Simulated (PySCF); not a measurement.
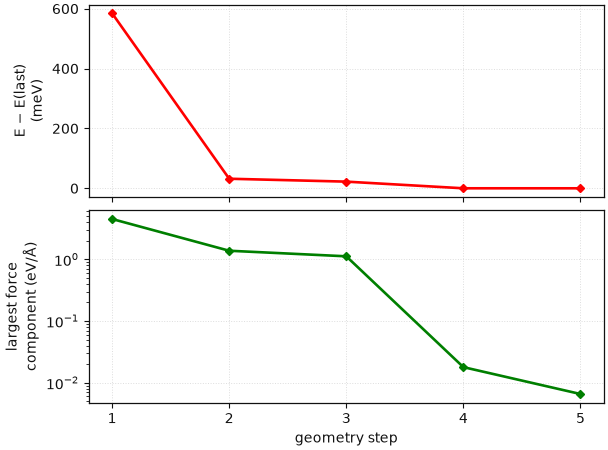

History of a geometry optimisation. The start has point group C2v, which is kept. A held symmetry can leave a saddle point.

- system: WN2 molecule
- method: RKS-based PBE0, W def2-TZVP with ECP60, N def2-TZVP; non-relativistic Hamiltonian with scalar-relativistic core potentials; density fitting in PySCF 2.14.0

How did the optimisation end?

The optimisation met its thresholds at geometry 5, counting the start as the first. The energy fell by about 580 meV from the first step to the last. The largest force component goes from about 4.5 eV/Å at the start to 7 × 10⁻³ eV/Å at the end.

Time and hardware: the PySCF run behind this (3 atoms in its input) took 5 s of wall time on 4 threads (processor not recorded).
